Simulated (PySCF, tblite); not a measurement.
**C3H7BCl2O: a rotation path, then NMR shifts on frames**

How do NMR shifts of C3H7BCl2O (`ClBOCCCCl`) change as the atoms move?

Programs: tblite 0.8.0 and PySCF 2.14.0, with density-fitted response routines of our own. Each step states its level of theory. These are calculated values for one molecule in the gas phase, unless marked as measured. Atoms are numbered from 0 throughout.

### 1 The starting structure

14 atoms, charge 0, multiplicity 1; geometry from: GFN2-xTB.

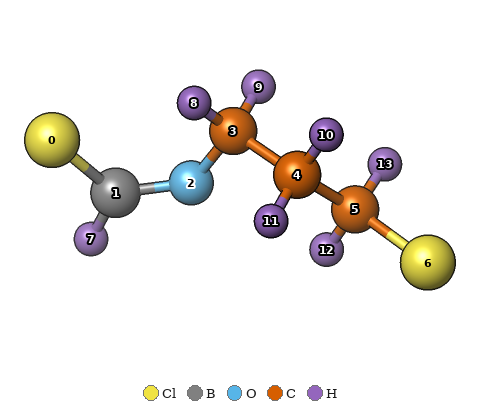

The starting geometry (chlorine yellow, boron grey, oxygen blue, carbon orange, hydrogen purple), atoms numbered.

### 2 The rotation path with GFN2-xTB

The job: settings as JSON, then the geometry in Å.

```
{"job": {"kind": "neb", "xc": "GFN2-xTB", "basis": "xTB", "atoms": [3, 4, 5, 6], "turn": 120}, "charge": 0, "multiplicity": 1}
Cl     3.209355     1.405155     0.073131
B      2.431198    -0.114251    -0.242392
O      1.226557    -0.403585     0.204310
C      0.372057     0.431322     0.967072
C     -1.003386     0.512308     0.304435
C     -1.662068    -0.857759     0.254441
Cl    -3.243744    -0.757958    -0.562115
H      2.988687    -0.928966    -0.870382
H      0.805672     1.433029     1.059917
H      0.287198    -0.017523     1.962926
H     -1.625603     1.206755     0.870440
H     -0.890046     0.898766    -0.710022
H     -1.050610    -1.560819    -0.310008
H     -1.845944    -1.246947     1.256105
```

Method: GFN2-xTB climbing-image nudged elastic band, gas phase.

Started as:

```sh
OMP_NUM_THREADS=1 python probes_run.py task.json out
```

One launch serves the whole session: the jobs run in the order shown.

Output:

```text
image   E - E0 / eV
  0      -0.0000
  1       0.0075
  2       0.0353
  3       0.0746
  4       0.1059
  5       0.1142
  6       0.0755
  7       0.0723
  8       0.0270
```

The final band, with the dihedral C3–C4–C5–Cl6:

```csv
image,dihedral (°),energy (eV),energy (kcal/mol)
0,-178,0.000,0.0
1,-168,0.008,0.2
2,-155,0.035,0.8
3,-141,0.075,1.7
4,-128,0.106,2.4
5,-115,0.114,2.6
6,-89,0.075,1.7
7,-61,0.072,1.7
8,-74,0.027,0.6
```

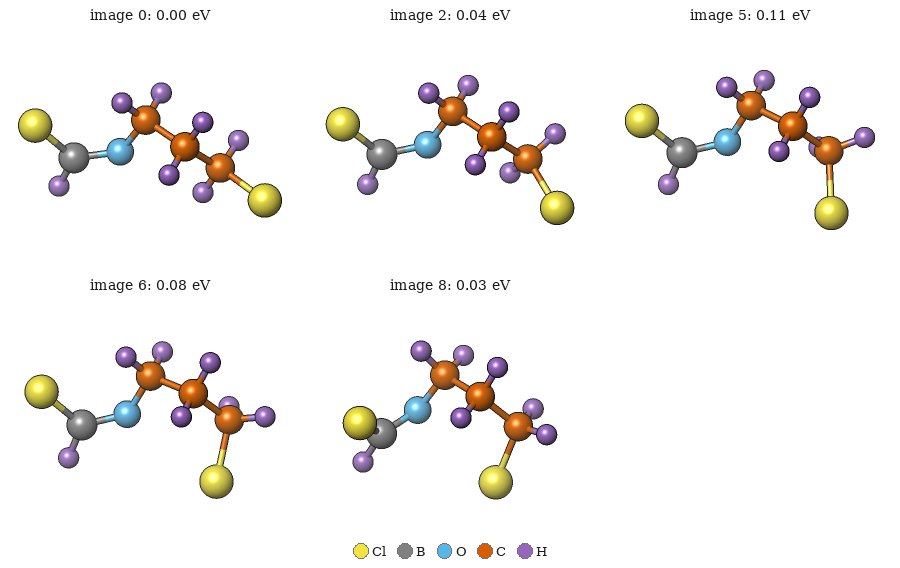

Images along the band.

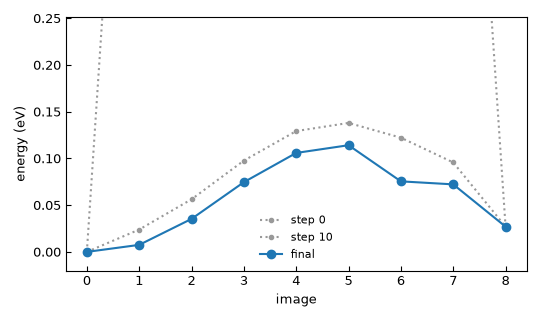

Energy along the band, early and final.

### 3 Nuclear shieldings: image 0, PBE0/pcSseg-1

The job: settings as JSON, then the geometry in Å.

```
{"job": {"kind": "nmr", "xc": "PBE0", "basis": "pcSseg-1", "pop": false}, "charge": 0, "multiplicity": 1}
Cl     3.209400     1.405200     0.073100
B      2.431200    -0.114300    -0.242400
O      1.226600    -0.403600     0.204300
C      0.372100     0.431300     0.967100
C     -1.003400     0.512300     0.304400
C     -1.662100    -0.857800     0.254400
Cl    -3.243700    -0.758000    -0.562100
H      2.988700    -0.929000    -0.870400
H      0.805700     1.433000     1.059900
H      0.287200    -0.017500     1.962900
H     -1.625600     1.206800     0.870400
H     -0.890000     0.898800    -0.710000
H     -1.050600    -1.560800    -0.310000
H     -1.845900    -1.246900     1.256100
```

Method: GIAO PBE0/pcSseg-1 NMR shielding, non-relativistic, gas phase.

Output:

```text
coarse grid: 13024 points
cycle   1  E = -1138.3533862665  dE =  7.763e-01  |g| = 5.655e-01  |ddm| = 3.197e+00
cycle   2  E = -1138.2849645581  dE =  6.842e-02  |g| = 8.500e-01  |ddm| = 9.505e-01
cycle   3  E = -1138.4133827121  dE = -1.284e-01  |g| = 1.048e-01  |ddm| = 5.755e-01
cycle   4  E = -1138.4155281509  dE = -2.145e-03  |g| = 3.325e-02  |ddm| = 1.218e-01
cycle   5  E = -1138.4157519766  dE = -2.238e-04  |g| = 7.528e-03  |ddm| = 3.319e-02
cycle   6  E = -1138.4157648066  dE = -1.283e-05  |g| = 2.379e-03  |ddm| = 7.725e-03
cycle   7  E = -1138.4157660536  dE = -1.247e-06  |g| = 7.217e-04  |ddm| = 2.368e-03
final grid: 117136 points
cycle   8  E = -1138.4655045347  dE = -4.029e-05  |g| = 1.113e-02  |ddm| = 2.377e-02
cycle   9  E = -1138.4654809935  dE =  2.354e-05  |g| = 1.584e-02  |ddm| = 1.612e-02
cycle  10  E = -1138.4655279777  dE = -4.698e-05  |g| = 1.648e-03  |ddm| = 9.820e-03
cycle  11  E = -1138.4655284646  dE = -4.868e-07  |g| = 4.409e-04  |ddm| = 1.508e-03
cycle  12  E = -1138.4655285068  dE = -4.228e-08  |g| = 9.110e-05  |ddm| = 4.517e-04
cycle  13  E = -1138.4655285087  dE = -1.886e-09  |g| = 2.623e-05  |ddm| = 1.157e-04
cycle  14  E = -1138.4655285089  dE = -1.423e-10  |g| = 7.500e-06  |ddm| = 2.344e-05
converged SCF energy = -1138.4655285089

GIAO shielding tensors (ppm)
atom      isotropic    diamagn.    paramagn.     s11        s22        s33       span
  0 Cl     800.024    1148.455    -348.431    502.538    901.794    995.740    493.201
  1 B       66.358     194.094    -127.736     50.034     57.421     91.619     41.585
  2 O      141.551     396.385    -254.834    -34.947    128.596    331.004    365.951
  3 C      119.817     244.710    -124.893     89.583    113.983    155.886     66.304
  4 C      146.233     248.201    -101.968    129.703    140.387    168.610     38.907
  5 C      138.490     245.106    -106.616    107.952    135.027    172.490     64.538
  6 Cl     862.473    1144.535    -282.062    694.329    803.995   1089.095    394.766
  7 H       26.594      28.878      -2.284     22.691     26.534     30.557      7.866
  8 H       26.465      30.312      -3.847     20.407     27.651     31.336     10.929
  9 H       27.933      29.491      -1.558     23.575     27.824     32.400      8.825
 10 H       29.873      29.972      -0.099     25.019     30.123     34.479      9.460
 11 H       29.751      30.791      -1.040     25.283     31.020     32.951      7.668
 12 H       27.572      28.860      -1.288     20.819     28.594     33.303     12.484
 13 H       28.203      28.389      -0.185     22.150     28.929     33.532     11.382
```

Wall time 19 s (1 thread of Intel Xeon at 2.80GHz, shared host); peak memory 0.75 GiB.

The references, computed at this level on geometries of the same kind, shield at (ppm): ¹H TMS 31.72, ¹³C TMS 186.9, ¹⁷O H2O 336.1, ¹¹B BF3·OEt2 100.1, ³⁵Cl HCl 950. Their shielding less the atom's gives the shift. The references are single molecules in the gas phase, so shifts against H2O, NH3, PH3, H3PO4 or CFCl3 are not on the usual liquid scales and can be off by tens of ppm. Each atom is listed at this fixed geometry, with no averaging over motion; a spectrum would average atoms that exchange fast.

```csv
atoms,environment,σ (ppm),δ (ppm)
C3,sp3 CH2 bonded to O,119.8,67.1
C5,sp3 CH2 bonded to Cl,138.5,48.4
C4,sp3 CH2,146.2,40.7
H8,hydrogen on an sp3 CH2 bonded to O,26.46,5.25
H7,"hydrogen on a boron bonded to Cl, O",26.59,5.12
H12,hydrogen on an sp3 CH2 bonded to Cl,27.57,4.15
H9,hydrogen on an sp3 CH2 bonded to O,27.93,3.78
H13,hydrogen on an sp3 CH2 bonded to Cl,28.20,3.51
H11,hydrogen on an sp3 CH2,29.75,1.97
H10,hydrogen on an sp3 CH2,29.87,1.84
Cl0,chlorine bonded to B,800,150
Cl6,chlorine bonded to C,862,87
B1,"boron bonded to Cl, O, H",66.4,33.7
O2,"oxygen bonded to C, B",141.6,194.5
```

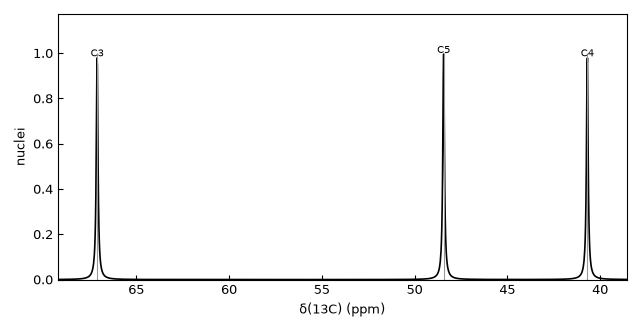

¹³C lines at the computed shifts, without couplings. Lines are broadened to a width of 0.11 ppm (Lorentzian).

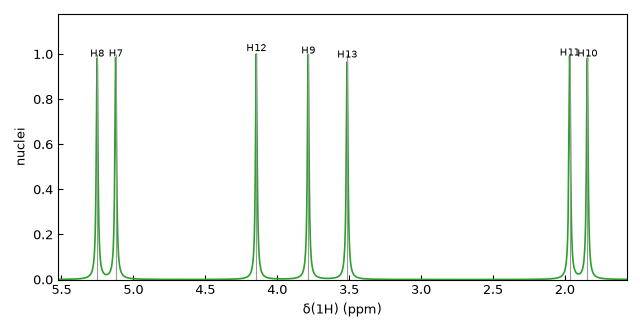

¹H lines at the computed shifts, without couplings. Lines are broadened to a width of 0.01 ppm (Lorentzian).

### 4 Shielding tensors: image 2, PBE0/pcSseg-1

The job: settings as JSON, then the geometry in Å.

```
{"job": {"kind": "nmr", "xc": "PBE0", "basis": "pcSseg-1", "pop": false}, "charge": 0, "multiplicity": 1}
Cl     3.127800     1.443600    -0.101100
B      2.362800    -0.095200    -0.348700
O      1.216500    -0.419700     0.211200
C      0.394000     0.394500     1.029700
C     -0.988100     0.523500     0.386000
C     -1.674900    -0.835500     0.306700
Cl    -2.878500    -0.865800    -1.008400
H      2.880300    -0.892900    -1.030500
H      0.845800     1.383900     1.157900
H      0.320100    -0.099500     2.004200
H     -1.590400     1.226400     0.962100
H     -0.861800     0.925500    -0.620900
H     -0.946300    -1.614600     0.083300
H     -2.208100    -1.074900     1.226400
```

With the program's defaults for keys left out, this is: GIAO PBE0/pcSseg-1 NMR shielding, non-relativistic, gas phase.

Output:

```text
coarse grid: 13024 points
cycle   1  E = -1138.3513671895  dE =  7.766e-01  |g| = 5.658e-01  |ddm| = 3.189e+00
cycle   2  E = -1138.2823612509  dE =  6.901e-02  |g| = 8.519e-01  |ddm| = 9.596e-01
cycle   3  E = -1138.4115633363  dE = -1.292e-01  |g| = 1.046e-01  |ddm| = 5.829e-01
cycle   4  E = -1138.4137022464  dE = -2.139e-03  |g| = 3.312e-02  |ddm| = 1.208e-01
cycle   5  E = -1138.4139238482  dE = -2.216e-04  |g| = 7.475e-03  |ddm| = 3.294e-02
cycle   6  E = -1138.4139364538  dE = -1.261e-05  |g| = 2.377e-03  |ddm| = 7.630e-03
cycle   7  E = -1138.4139376973  dE = -1.244e-06  |g| = 7.160e-04  |ddm| = 2.339e-03
final grid: 117136 points
cycle   8  E = -1138.4634895465  dE = -4.081e-05  |g| = 1.084e-02  |ddm| = 2.378e-02
cycle   9  E = -1138.4634675796  dE =  2.197e-05  |g| = 1.536e-02  |ddm| = 1.563e-02
cycle  10  E = -1138.4635117220  dE = -4.414e-05  |g| = 1.644e-03  |ddm| = 9.541e-03
cycle  11  E = -1138.4635122066  dE = -4.846e-07  |g| = 4.281e-04  |ddm| = 1.510e-03
cycle  12  E = -1138.4635122464  dE = -3.981e-08  |g| = 8.976e-05  |ddm| = 4.316e-04
cycle  13  E = -1138.4635122482  dE = -1.828e-09  |g| = 2.627e-05  |ddm| = 1.133e-04
cycle  14  E = -1138.4635122484  dE = -1.430e-10  |g| = 7.445e-06  |ddm| = 2.405e-05
converged SCF energy = -1138.4635122484

GIAO shielding tensors (ppm)
atom      isotropic    diamagn.    paramagn.     s11        s22        s33       span
  0 Cl     800.839    1148.482    -347.643    502.413    905.615    994.489    492.076
  1 B       66.347     194.132    -127.785     49.935     57.406     91.699     41.765
  2 O      142.311     396.164    -253.853    -31.950    124.881    334.002    365.953
  3 C      120.940     244.662    -123.723     90.163    114.917    157.739     67.576
  4 C      145.735     248.266    -102.531    129.501    140.347    167.356     37.854
  5 C      141.131     245.720    -104.589    109.571    137.624    176.199     66.627
  6 Cl     849.269    1145.087    -295.818    637.724    825.699   1084.384    446.660
  7 H       26.560      28.841      -2.281     22.675     26.510     30.494      7.818
  8 H       26.528      30.185      -3.657     20.618     28.009     30.957     10.340
  9 H       28.016      29.270      -1.254     23.614     27.534     32.901      9.287
 10 H       29.514      29.995      -0.481     24.859     29.272     34.410      9.552
 11 H       29.940      30.788      -0.848     25.048     32.005     32.766      7.719
 12 H       27.614      29.059      -1.445     21.383     28.154     33.304     11.921
 13 H       28.110      28.220      -0.109     22.260     28.223     33.848     11.588
```

It took 19 s on 1 thread of Intel Xeon at 2.80GHz, shared host; peak memory 0.77 GiB.

In short: δ C3 66.0, C5 45.8, C4 41.2, Cl0 149, H8 5.19, H7 5.16 ppm.

[end of part 1 of 2]
